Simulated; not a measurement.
# SnSeO: what a guessed cell relaxes into, part 2 of 3

Aim: relax a trial structure of SnSeO and see where it ends.

DFT PBE, scalar-relativistic, plane waves, PAW.

## 3. Rough relaxation on the coarse mesh

input.yaml reads:

```yaml
crystal:
  lattice:
    - [3.98046377, 0.0, 0.0]
    - [-1.99023189, 3.44718275, 0.0]
    - [0.0, 0.0, 9.86843594]
  atoms:
    - { symbol: Sn, position: [0.33333333, 0.66666667, 0.75] }
    - { symbol: Sn, position: [0.66666667, 0.33333333, 0.25] }
    - { symbol: Se, position: [0.33333333, 0.66666667, 0.25] }
    - { symbol: Se, position: [0.66666667, 0.33333333, 0.75] }
    - { symbol: O, position: [0.0, 0.0, 0.0] }
    - { symbol: O, position: [0.0, 0.0, 0.5] }
basis:
  ecutwfc: 420
kpoints:
  mp_grid: { grid: [6, 6, 2] }
hamiltonian:
  xc: pbe
scf:
  occupations: { method: gaussian, width: 0.1 }
  lower_state_search: "off"
output:
  forces: true
  stress: true
  eigenvalues: true
relax:
  adjacent_minimum: "off"
  f_tol: 0.04
  max_steps: 70
  cell: { stress_tol: 0.4 }
```

Started as:

```sh
> dft run input.yaml --threads 1 --pin off --max-ram 2560MiB --backend cpu --events-out ev --progress --plain --runs-dir out
```

Output:

```text
Warning: RAYON_NUM_THREADS=1 ignored (pool sized by the plan → 1); use --threads N
Engine: dft, x86_64-unknown-linux-gnu
Pseudopotentials: kind: paw
Pseudopotential: Sn, paw, valence charge 14, recommended cutoff 420 eV (normal), Sn.paw
Pseudopotential: Se, paw, valence charge 16, recommended cutoff 420 eV (normal), Se.paw
Pseudopotential: O, paw, valence charge 6, recommended cutoff 420 eV (normal), O.paw
Functional definition: PBE
  parameter kappa = 0.804
  parameter beta = 0.06672455060314922
  exchange = pbe_x(kappa = kappa, mu = beta*pi^2/3)
  correlation = pbe_c(beta = beta)
Crystal: 6 atoms, lattice volume = 135.409 Å³
Basis set: ecut = 420 eV, 2661 PW (Γ), exchange–correlation on 54×54×144 points (8 copies of the dense FFT grid, shifted against one another)
Bands: 44, of which v1, the nominal top of the filled ones, is band 36 counted from 1 (35 counted from 0)
Symmetry: 24 space group operations
Space group: P63/mmc (ITA 194), of the structure as read, at distance tolerance 5.1e-5 Å
k-points: 14 of 72
Non-local potential: Sn, projectors of the file, l = 0: 2, l = 1: 2, l = 2: 2, l = 3: 2
Non-local potential: Se, projectors of the file, l = 0: 2, l = 1: 2, l = 2: 3, l = 3: 1
Non-local potential: O, projectors of the file, l = 0: 2, l = 1: 2, l = 2: 1
PAW form: soft (Blöchl's): semilocal exchange-correlation on the pseudo side does not see the compensation charge
PAW one-centre angular grid: Sn, 590 points (default); XC on 64 Gauss nodes
PAW one-centre angular grid: Se, 590 points (default); XC on 64 Gauss nodes
PAW one-centre angular grid: O, 110 points (default); XC on 64 Gauss nodes
Initial density: superposition of atomic densities (neutral atoms: chi_scale 0, normalization atom), corrected by the library's trained network
Initial wavefunctions: pseudopotential atomic-orbital guess
Functional: x = pbe(κ = 0.804, μ = 0.2195149727645171), c = pbe(β = 0.06672455060314922)
SCF iter   1: F=—  HF=-24107.682510 eV  |F-HF|=—  |Δ(HF+E_count)|=         —  Δρ=1.45e-2  dr2=2.99e-1  ethr=1.77e-3  ⟨swp⟩=8.6  Hψ=2963  notcnv=0
preconditioner: auto → LDOS  [metal: Δε(μ)=0.029 eV  Ē_g=16.002 eV  σ=0.100 eV  W_gap=0.16  n_scr=36 (ndim 8)  ℏωp=23.0 eV  f_vac=0.100  D(μ)=8.48/eV (n_scr^D=82)  β→1.0]
SCF iter   2: F=—  HF=-24107.672121 eV  |F-HF|=—  |Δ(HF+E_count)|=   1.04e-2  Δρ=1.14e-2  dr2=1.09e-1  ethr=4.15e-4  ⟨swp⟩=2.0  Hψ=791  notcnv=0  defer=35
SCF iter   3: F=—  HF=-24107.654808 eV  |F-HF|=—  |Δ(HF+E_count)|=   1.73e-2  Δρ=1.46e-3  dr2=2.81e-3  ethr=1.52e-4  ⟨swp⟩=1.1  Hψ=583  notcnv=0  defer=35
SCF iter   4: F=—  HF=-24107.654716 eV  |F-HF|=—  |Δ(HF+E_count)|=   9.16e-5  Δρ=6.48e-4  dr2=6.57e-4  ethr=3.90e-6  ⟨swp⟩=2.0  Hψ=691  notcnv=0  defer=35
SCF iter   5: F=—  HF=-24107.654664 eV  |F-HF|=—  |Δ(HF+E_count)|=   5.20e-5  Δρ=7.40e-5  dr2=9.37e-6  ethr=9.13e-7  ⟨swp⟩=1.6  Hψ=605  notcnv=0  defer=35
SCF iter   6: F=—  HF=-24107.654707 eV  |F-HF|=—  |Δ(HF+E_count)|=   4.34e-5  Δρ=3.23e-5  dr2=1.53e-6  ethr=1.30e-8  ⟨swp⟩=2.2  Hψ=945  notcnv=0  defer=33
SCF iter   7: F=-24107.654707 eV  HF=-24107.654707 eV  |F-HF|=1.99e-8  |Δ(HF+E_count)|=   5.56e-8  Δρ=6.97e-6  dr2=5.68e-8  ethr=1.39e-10  ⟨swp⟩=10.2  Hψ=3238  notcnv=0
SCF 1 converged in 7 iterations: F = -24107.654707 eV  dr2 = 5.68e-8
relax step   1: F+E_penalty+E_count = -24107.65470725 eV  Δ(F+E_penalty+E_count) = +0.000e0 eV  max|allowed force component| = 1.696e-16 eV/Å  Δτ_max = 0.0000 Å  P = +18.672 GPa  Ω = 135.409 Å³  (7 SCF iters, dr2 threshold 1.00e-7 eV, accepted)
Crystal: 6 atoms, lattice volume = 143.761 Å³
Basis set: ecut = 420 eV, 2785 PW (Γ), exchange–correlation on 54×54×144 points (8 copies of the dense FFT grid, shifted against one another)
Initial density: handed on by an earlier stage of this run
Initial wavefunctions: those handed on with the density
iter 1 solved again at ethr=6.89e-5 eV; its pass at ethr=3.10e-3 eV (dr2=4.96e-2 eV) is discarded
SCF iter   1: F=—  HF=-24110.369753 eV  |F-HF|=—  |Δ(HF+E_count)|=         —  Δρ=6.09e-3  dr2=4.94e-2  ethr=6.89e-5  ⟨swp⟩=1.0  Hψ=3619  notcnv=0
preconditioner: auto → LDOS  [metal: Δε(μ)=0.048 eV  Ē_g=15.527 eV  σ=0.100 eV  W_gap=0.27  n_scr=36 (ndim 8)  ℏωp=22.3 eV  f_vac=0.080  D(μ)=12.63/eV (n_scr^D=150)  β→1.0]
SCF iter   2: F=—  HF=-24110.367359 eV  |F-HF|=—  |Δ(HF+E_count)|=   2.39e-3  Δρ=2.91e-3  dr2=7.43e-3  ethr=6.86e-5  ⟨swp⟩=2.0  Hψ=1221  notcnv=0
SCF iter   3: F=—  HF=-24110.367339 eV  |F-HF|=—  |Δ(HF+E_count)|=   2.03e-5  Δρ=1.83e-3  dr2=6.89e-3  ethr=1.03e-5  ⟨swp⟩=2.0  Hψ=1072  notcnv=0
SCF iter   4: F=—  HF=-24110.366367 eV  |F-HF|=—  |Δ(HF+E_count)|=   9.72e-4  Δρ=1.00e-3  dr2=2.62e-3  ethr=9.57e-6  ⟨swp⟩=2.0  Hψ=728  notcnv=0
SCF iter   5: F=—  HF=-24110.366101 eV  |F-HF|=—  |Δ(HF+E_count)|=   2.66e-4  Δρ=3.46e-4  dr2=2.03e-4  ethr=3.64e-6  ⟨swp⟩=1.7  Hψ=642  notcnv=0
SCF iter   6: F=—  HF=-24110.366058 eV  |F-HF|=—  |Δ(HF+E_count)|=   4.36e-5  Δρ=6.81e-5  dr2=8.18e-6  ethr=2.82e-7  ⟨swp⟩=2.0  Hψ=1088  notcnv=0
SCF iter   7: F=—  HF=-24110.366060 eV  |F-HF|=—  |Δ(HF+E_count)|=   2.46e-6  Δρ=4.15e-5  dr2=3.13e-6  ethr=1.14e-8  ⟨swp⟩=2.0  Hψ=1115  notcnv=0
SCF iter   8: F=-24110.366060 eV  HF=-24110.366060 eV  |F-HF|=2.16e-8  |Δ(HF+E_count)|=   4.70e-7  Δρ=1.10e-5  dr2=1.02e-7  ethr=8.33e-10  ⟨swp⟩=4.9  Hψ=3214  notcnv=0
SCF 2 converged in 8 iterations: F = -24110.366060 eV  dr2 = 1.02e-7
relax step   2: F+E_penalty+E_count = -24110.36605968 eV  Δ(F+E_penalty+E_count) = -2.711e0 eV  max|allowed force component| = 5.705e-17 eV/Å  Δτ_max = 0.0000 Å  P = +7.867 GPa  Ω = 143.761 Å³  energy of the carried Pulay correction = -1.255e-2 eV  (8 SCF iters, dr2 threshold 6.00e-7 eV, accepted)
Crystal: 6 atoms, lattice volume = 144.579 Å³
Basis set: ecut = 420 eV, 2797 PW (Γ), exchange–correlation on 54×54×144 points (8 copies of the dense FFT grid, shifted against one another)
iter 1 solved again at ethr=4.03e-5 eV; its pass at ethr=3.10e-3 eV (dr2=2.90e-2 eV) is discarded
SCF iter   1: F=—  HF=-24111.728514 eV  |F-HF|=—  |Δ(HF+E_count)|=         —  Δρ=4.83e-3  dr2=2.92e-2  ethr=4.03e-5  ⟨swp⟩=1.3  Hψ=3927  notcnv=0
preconditioner: auto → LDOS  [metal: Δε(μ)=0.038 eV  Ē_g=15.307 eV  σ=0.100 eV  W_gap=0.21  n_scr=36 (ndim 8)  ℏωp=22.3 eV  f_vac=0.063  D(μ)=9.78/eV (n_scr^D=112)  β→1.0]
SCF iter   2: F=—  HF=-24111.727955 eV  |F-HF|=—  |Δ(HF+E_count)|=   5.59e-4  Δρ=3.14e-3  dr2=7.64e-3  ethr=4.03e-5  ⟨swp⟩=2.0  Hψ=1134  notcnv=0
SCF iter   3: F=—  HF=-24111.727033 eV  |F-HF|=—  |Δ(HF+E_count)|=   9.22e-4  Δρ=1.25e-3  dr2=3.40e-3  ethr=1.06e-5  ⟨swp⟩=2.0  Hψ=1063  notcnv=0
SCF iter   4: F=—  HF=-24111.726619 eV  |F-HF|=—  |Δ(HF+E_count)|=   4.15e-4  Δρ=6.69e-4  dr2=1.07e-3  ethr=4.73e-6  ⟨swp⟩=2.0  Hψ=756  notcnv=0
SCF iter   5: F=—  HF=-24111.726518 eV  |F-HF|=—  |Δ(HF+E_count)|=   1.00e-4  Δρ=3.15e-4  dr2=2.58e-4  ethr=1.49e-6  ⟨swp⟩=1.6  Hψ=917  notcnv=0
SCF iter   6: F=—  HF=-24111.726368 eV  |F-HF|=—  |Δ(HF+E_count)|=   1.50e-4  Δρ=1.08e-4  dr2=1.70e-5  ethr=3.58e-7  ⟨swp⟩=2.0  Hψ=935  notcnv=0
SCF iter   7: F=-24111.726369 eV  HF=-24111.726369 eV  |F-HF|=3.11e-7  |Δ(HF+E_count)|=   2.07e-7  Δρ=2.03e-5  dr2=5.70e-7  ethr=8.33e-10  ⟨swp⟩=6.6  Hψ=3651  notcnv=0
SCF 3 converged in 7 iterations: F = -24111.726369 eV  dr2 = 5.70e-7
relax step   3: F+E_penalty+E_count = -24111.72636901 eV  Δ(F+E_penalty+E_count) = -1.360e0 eV  max|allowed force component| = 2.714e-16 eV/Å  Δτ_max = 0.0000 Å  P = +2.839 GPa  Ω = 144.579 Å³  energy of the carried Pulay correction = -1.431e-2 eV  (7 SCF iters, dr2 threshold 6.00e-7 eV, accepted)
[... from here on, the SCF cycles and remarks between the steps are left out ...]
relax step   4: F+E_penalty+E_count = -24112.53975965 eV  Δ(F+E_penalty+E_count) = -8.134e-1 eV  max|allowed force component| = 7.790e-17 eV/Å  Δτ_max = 0.0000 Å  P = +0.175 GPa  Ω = 141.858 Å³  energy of the carried Pulay correction = -1.105e-2 eV  (7 SCF iters, dr2 threshold 6.00e-7 eV, accepted)
relax step   5: F+E_penalty+E_count = -24113.15118079 eV  Δ(F+E_penalty+E_count) = -6.114e-1 eV  max|allowed force component| = 1.539e-16 eV/Å  Δτ_max = 0.0000 Å  P = -1.257 GPa  Ω = 136.803 Å³  energy of the carried Pulay correction = -4.278e-3 eV  (7 SCF iters, dr2 threshold 6.00e-7 eV, accepted)
relax step   6: F+E_penalty+E_count = -24113.68147754 eV  Δ(F+E_penalty+E_count) = -5.303e-1 eV  max|allowed force component| = 4.009e-17 eV/Å  Δτ_max = 0.0000 Å  P = -1.911 GPa  Ω = 130.279 Å³  energy of the carried Pulay correction = +5.053e-3 eV  (7 SCF iters, dr2 threshold 6.00e-7 eV, accepted)
relax step   7: F+E_penalty+E_count = -24114.17353731 eV  Δ(F+E_penalty+E_count) = -4.921e-1 eV  max|allowed force component| = 2.621e-16 eV/Å  Δτ_max = 0.0000 Å  P = -1.960 GPa  Ω = 123.024 Å³  energy of the carried Pulay correction = +1.609e-2 eV  (6 SCF iters, dr2 threshold 6.00e-7 eV, accepted)
relax step   8: F+E_penalty+E_count = -24114.61256598 eV  Δ(F+E_penalty+E_count) = -4.390e-1 eV  max|allowed force component| = 1.758e-16 eV/Å  Δτ_max = 0.0000 Å  P = -1.587 GPa  Ω = 115.552 Å³  energy of the carried Pulay correction = +2.817e-2 eV  (7 SCF iters, dr2 threshold 6.00e-7 eV, accepted)
relax step   9: F+E_penalty+E_count = -24114.90600496 eV  Δ(F+E_penalty+E_count) = -2.934e-1 eV  max|allowed force component| = 6.939e-17 eV/Å  Δτ_max = 0.0000 Å  P = -0.111 GPa  Ω = 107.982 Å³  energy of the carried Pulay correction = +4.122e-2 eV  (7 SCF iters, dr2 threshold 6.00e-7 eV, accepted)
relax step  10: F+E_penalty+E_count = -24114.95302023 eV  Δ(F+E_penalty+E_count) = -4.702e-2 eV  max|allowed force component| = 1.005e-16 eV/Å  Δτ_max = 0.0000 Å  P = +1.201 GPa  Ω = 104.227 Å³  energy of the carried Pulay correction = +4.793e-2 eV  (7 SCF iters, dr2 threshold 6.00e-7 eV, accepted)
relax step  11: F+E_penalty+E_count = -24114.95288503 eV  Δ(F+E_penalty+E_count) = +1.352e-4 eV  max|allowed force component| = 1.480e-16 eV/Å  Δτ_max = 0.0000 Å  P = -0.579 GPa  Ω = 106.223 Å³  energy of the carried Pulay correction = +4.416e-2 eV  (6 SCF iters, dr2 threshold 6.00e-7 eV, accepted)
relax step  12: F+E_penalty+E_count = -24114.95542031 eV  Δ(F+E_penalty+E_count) = -2.535e-3 eV  max|allowed force component| = 1.850e-16 eV/Å  Δτ_max = 0.0000 Å  P = -0.009 GPa  Ω = 105.706 Å³  energy of the carried Pulay correction = +4.515e-2 eV  (6 SCF iters, dr2 threshold 6.00e-7 eV, accepted)
relax step  13: F+E_penalty+E_count = -24115.09079882 eV  Δ(F+E_penalty+E_count) = -1.354e-1 eV  max|allowed force component| = 1.850e-16 eV/Å  Δτ_max = 0.0000 Å  P = +1.319 GPa  Ω = 105.706 Å³  stress off target by 2.20e0 GPa  SCF on the basis re-selected at this cell (its energy is not comparable with the rows above)  (7 SCF iters)
relax step  14: F+E_penalty+E_count = -24115.11225513 eV  Δ(F+E_penalty+E_count) = -2.146e-2 eV  max|allowed force component| = 1.126e-16 eV/Å  Δτ_max = 0.0000 Å  P = +0.422 GPa  Ω = 106.232 Å³  energy of the carried Pulay correction = -1.232e-3 eV  (7 SCF iters, dr2 threshold 6.00e-7 eV, accepted)
relax step  15: F+E_penalty+E_count = -24115.11310932 eV  Δ(F+E_penalty+E_count) = -8.542e-4 eV  max|allowed force component| = 2.220e-16 eV/Å  Δτ_max = 0.0000 Å  P = -0.004 GPa  Ω = 106.670 Å³  energy of the carried Pulay correction = -2.064e-3 eV  (6 SCF iters, dr2 threshold 6.00e-7 eV, accepted)
iter 1 solved again at ethr=8.17e-8 eV; its pass at ethr=3.10e-3 eV (dr2=5.88e-5 eV) is discarded
SCF iter   1: F=—  HF=-24115.114966 eV  |F-HF|=—  |Δ(HF+E_count)|=         —  Δρ=3.96e-4  dr2=5.30e-6  ethr=8.17e-8  ⟨swp⟩=3.0  Hψ=3953  notcnv=0
preconditioner: auto → Kerker (q_TF=auto, 2.555 Å⁻¹)  [metal: Δε(μ)=0.008 eV  Ē_g=15.632 eV  σ=0.100 eV  W_gap=0.04  n_scr=22 (ndim 8)  ℏωp=25.9 eV  f_vac=0.000  D(μ)=6.48/eV (n_scr^D=60)]
SCF iter   2: F=—  HF=-24115.115797 eV  |F-HF|=—  |Δ(HF+E_count)|=   8.32e-4  Δρ=2.01e-4  dr2=1.55e-6  ethr=7.37e-9  ⟨swp⟩=2.1  Hψ=713  notcnv=0
SCF iter   3: F=—  HF=-24115.116096 eV  |F-HF|=—  |Δ(HF+E_count)|=   2.98e-4  Δρ=2.21e-5  dr2=5.89e-8  ethr=2.15e-9  ⟨swp⟩=2.0  Hψ=846  notcnv=0
SCF iter   4: F=—  HF=-24115.116098 eV  |F-HF|=—  |Δ(HF+E_count)|=   2.59e-6  Δρ=2.92e-6  dr2=9.75e-9  ethr=8.18e-11  ⟨swp⟩=2.0  Hψ=844  notcnv=0
iter 5 did not close the SCF: its close was put off for the readings that it lacked (scf_convergence_deferred on its scf_iter line)
SCF iter   5: F=-24115.116098 eV  HF=-24115.116098 eV  |F-HF|=5.49e-10  |Δ(HF+E_count)|=   4.50e-9  Δρ=8.68e-7  dr2=1.69e-9  ethr=1.35e-11  ⟨swp⟩=2.0  Hψ=821  notcnv=0
SCF iter   6: F=-24115.116098 eV  HF=-24115.116098 eV  |F-HF|=6.55e-11  |Δ(HF+E_count)|=  1.93e-10  Δρ=4.90e-7  dr2=2.28e-10  ethr=2.35e-12  ⟨swp⟩=2.1  Hψ=2190  notcnv=0
SCF 16 converged in 6 iterations: F = -24115.116098 eV  dr2 = 2.28e-10
relax step  16: F+E_penalty+E_count = -24115.11609837 eV  Δ(F+E_penalty+E_count) = -2.989e-3 eV  max|allowed force component| = 1.634e-16 eV/Å  Δτ_max = 0.0000 Å  P = +0.038 GPa  Ω = 106.670 Å³  stress off target by 1.17e-1 GPa  SCF on the basis re-selected at this cell (its energy is not comparable with the rows above)  (6 SCF iters)
basis re-selected at this cell: Δ(F+E_penalty+E_count) = -2.989e-3 eV, ΔP = +0.042 GPa vs the last step (what re-selecting the basis moved, of the pressure what is left beyond the Pulay correction that the steps carried, after the strain that the cell walked since its last selection, with what the two solves' SCF thresholds leave and, on support functions, any second-order correction that the steps lacked; it is no measure of the basis error at this ecutwfc). This SCF's stress stands 1.17e-1 GPa from its target on what of the cell is left free (relax.cell.stress_tol is 4.00e-1 GPa) and its largest allowed force component is 1.63e-16 eV/Å (relax.f_tol is 4.00e-2 eV/Å): within both
SCF converged after 6 iterations
Free energy (F): -24115.116098 eV
Harris-Foulkes:  -24115.116098 eV  (|F-HF|=6.55e-11)
Internal energy: -24115.083725 eV  (E = F + TS)
E sigma→0 (E₀):  -24115.099912 eV
Entropy (-TS):   -0.032373 eV (-5.396 meV/atom)
Fermi energy:    10.097605 eV
--- Per-component energies (eV) ---
  E_band       = -859.381393
  E_kinetic    = 948.099215
  E_local      = -6491.070901  (includes V_loc(G=0)·N_el)
  E_nonlocal   = -1157.056030
  E_hartree    = 3378.658437
  E_xc         = -1117.399553
  E_vxc        = -571.876157  (∫ρ·V_xc dr)
  E_paw        = -12411.196947  (= ΣΔE_a)
  E_vpaw       = -344.797798  (= ΣTr[D̂ρ^β])
  E_aug_tail   = 0.003342  (compensation charges beyond the density's cutoff)
  E_ewald      = -7265.121288
  E_smearing   = -0.032373  (= −TS)
  E_closure    = 0.000000  (closes the sum)
  Σ components = -24115.116098   (vs F -24115.116098, Δ=0.00e0)
--- Forces (eV/Å), atoms counted from 1 ---
  atom   1  Sn    -0.00000000    -0.00000000     0.00000000
  atom   2  Sn     0.00000000     0.00000000    -0.00000000
  atom   3  Se    -0.00000000    -0.00000000     0.00000000
  atom   4  Se    -0.00000000     0.00000000    -0.00000000
  atom   5  O      0.00000000     0.00000000     0.00000000
  atom   6  O     -0.00000000    -0.00000000     0.00000000
  max |Σ_I F_I| component: 1.85e-17 eV/Å
--- Stress (GPa, compression-positive) ---
        0.115652      -0.000000      -0.000000
       -0.000000       0.115652       0.000000
       -0.000000       0.000000      -0.117370
  P = ⅓ Tr σ = 0.0380 GPa (0.380 kbar)
--- Band table (eV; the first three rows and the last of 14) ---
  k-point 0: bands = ["-38.1297", "-38.1297", "-38.1297", "-38.1297", "-38.0762", "-38.0762", "-38.0758", "-38.0758", "-38.0636", "-38.0635", "-11.6629", "-11.6000", "-11.5684", "-11.5684", "-11.5445", "-11.5445", "-11.5445", "-11.5445", "-11.5376", "-11.5376", "-6.3260", "-5.3743", "-3.7195", "-2.9821", "4.5960", "4.6333", "6.0682", "6.0682", "6.6790", "7.0524", "7.0524", "7.9585", "8.4509", "8.4509", "8.7511", "9.0140", "9.0140", "10.1045", "13.6702", "13.6702", "14.6903", "14.6903", "15.6610", "16.1852"]
  k-point 1: bands = ["-38.1297", "-38.1297", "-38.1297", "-38.1297", "-38.0760", "-38.0760", "-38.0760", "-38.0760", "-38.0635", "-38.0635", "-11.6271", "-11.6271", "-11.5641", "-11.5641", "-11.5641", "-11.5641", "-11.5337", "-11.5337", "-11.5337", "-11.5337", "-5.8747", "-5.8747", "-3.4238", "-3.4238", "4.4748", "4.4748", "6.7041", "6.7041", "6.7041", "6.7041", "7.8826", "7.8826", "8.3764", "8.3764", "8.3764", "8.3764", "10.2825", "10.2825", "13.4935", "13.4935", "14.1839", "14.1839", "14.1839", "14.1839"]
  k-point 2: bands = ["-38.1298", "-38.1298", "-38.1297", "-38.1297", "-38.0762", "-38.0761", "-38.0758", "-38.0758", "-38.0636", "-38.0635", "-11.6587", "-11.6011", "-11.5699", "-11.5683", "-11.5477", "-11.5440", "-11.5435", "-11.5403", "-11.5397", "-11.5364", "-6.2210", "-5.3580", "-3.7356", "-2.9604", "3.5739", "4.6053", "5.2859", "5.5134", "6.7115", "7.2765", "7.6517", "8.2762", "8.4726", "8.7671", "8.9708", "9.2340", "9.8299", "10.0969", "13.9055", "14.1627", "14.5201", "14.9376", "15.2306", "16.3636"]
  k-point 13: bands = ["-38.1298", "-38.1298", "-38.1298", "-38.1298", "-38.0760", "-38.0760", "-38.0760", "-38.0760", "-38.0635", "-38.0635", "-11.6137", "-11.6137", "-11.5578", "-11.5578", "-11.5562", "-11.5562", "-11.5541", "-11.5541", "-11.5337", "-11.5337", "-5.5531", "-5.5531", "-3.3480", "-3.3480", "1.6443", "1.6443", "5.5955", "5.5955", "8.1920", "8.1920", "8.3406", "8.3406", "9.3925", "9.3925", "9.4406", "9.4406", "11.9993", "11.9993", "12.0514", "12.0514", "14.2787", "14.2787", "16.9399", "16.9399"]
--- Relaxed structure (14 steps of the walk, 14 accepted, 2 SCFs on fresh bases) ---
  F+E_penalty+E_count = -24115.11609837 eV   max|allowed force component| = 1.634e-16 eV/Å   (the final SCF, on the basis selected at the relaxed cell)
  cell:  # Å, volume = 106.6697 Å³
    - [4.615894173032384, 3.3475843391583123e-9, 9.230985114408245e-33]
    - [-2.3079470894152854, 3.9974816133528157, -8.407921404042155e-33]
    - [2.2885620991909924e-32, -1.0856790551418184e-32, 5.7809425125009115]
  atoms:
    - { symbol: Sn, position: [0.3333333333333333, 0.6666666666666666, 0.7500000000000001] }
    - { symbol: Sn, position: [0.6666666666666665, 0.3333333333333333, 0.25000000000000006] }
    - { symbol: Se, position: [0.3333333333333333, 0.6666666666666666, 0.25000000000000006] }
    - { symbol: Se, position: [0.6666666666666665, 0.3333333333333333, 0.7500000000000001] }
    - { symbol: O, position: [-1.5640358707981189e-35, -2.626165913231183e-35, 3.9638358545266654e-35] }
    - { symbol: O, position: [2.2339608682828084e-34, 7.078280964251668e-35, 0.5000000000000001] }
```

It took 63 s on 1 thread of AMD EPYC 7B13 (Zen 3), shared host; peak memory 0.49 GiB.

Step by step:

| step | E - E(step 1) (eV/cell) | largest force component (eV/Å) | pressure (GPa) | volume (Å³) |
| --- | --- | --- | --- | --- |
| 1 | 0.0000 | 0.0000 | 18.67 | 135.41 |
| 2 | -2.7114 | 0.0000 | 7.87 | 143.76 |
| 3 | -4.0717 | 0.0000 | 2.84 | 144.58 |
| 4 | -4.8851 | 0.0000 | 0.18 | 141.86 |
| 5 | -5.4965 | 0.0000 | -1.26 | 136.80 |
| 6 | -6.0268 | 0.0000 | -1.91 | 130.28 |
| 7 | -6.5188 | 0.0000 | -1.96 | 123.02 |
| 8 | -6.9579 | 0.0000 | -1.59 | 115.55 |
| 9 | -7.2513 | 0.0000 | -0.11 | 107.98 |
| 10 | -7.2983 | 0.0000 | 1.20 | 104.23 |
| 11 | -7.2982 | 0.0000 | -0.58 | 106.22 |
| 12 | -7.3007 | 0.0000 | -0.01 | 105.71 |
| 13 | -7.4361 | 0.0000 | 1.32 | 105.71 |
| 14 | -7.4575 | 0.0000 | 0.42 | 106.23 |
| 15 | -7.4584 | 0.0000 | 0.00 | 106.67 |
| 16 | -7.4614 | 0.0000 | 0.04 | 106.67 |

Step 1 is the start. Steps 13, 16 each repeat the geometry before them on a plane-wave basis chosen anew, so the energy can jump there without any move.

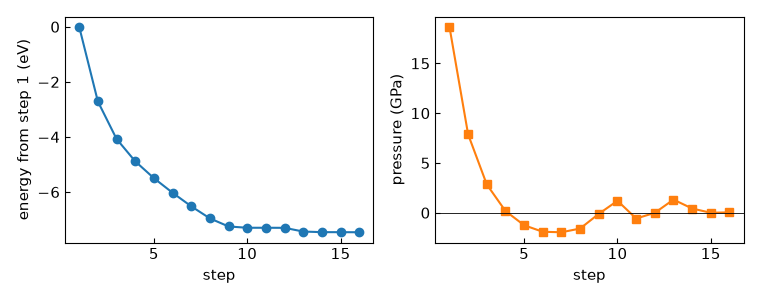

Energy and pressure along the relaxation.

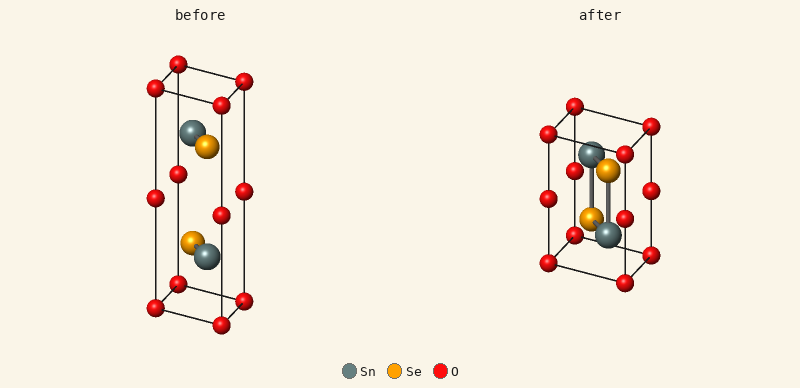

The structure before (left) and after (right) the relaxation, drawn at the same scale.

|  | before | after | change |
| --- | --- | --- | --- |
| a (Å) | 3.980 | 4.616 | +16.0 % |
| b (Å) | 3.980 | 4.616 | +16.0 % |
| c (Å) | 9.868 | 5.781 | -41.4 % |
| volume (Å³/atom) | 22.57 | 17.78 | -21.2 % |
| shortest distance (Å) | 2.298 | 2.665 | +16.0 % |
| space group (0.01 Å) | P6_3/mmc | P6_3/mmc | same |

The run keeps the 24 symmetry operations of the start, so it could not have lowered the symmetry.

(Part 2 of 3 ends here.)
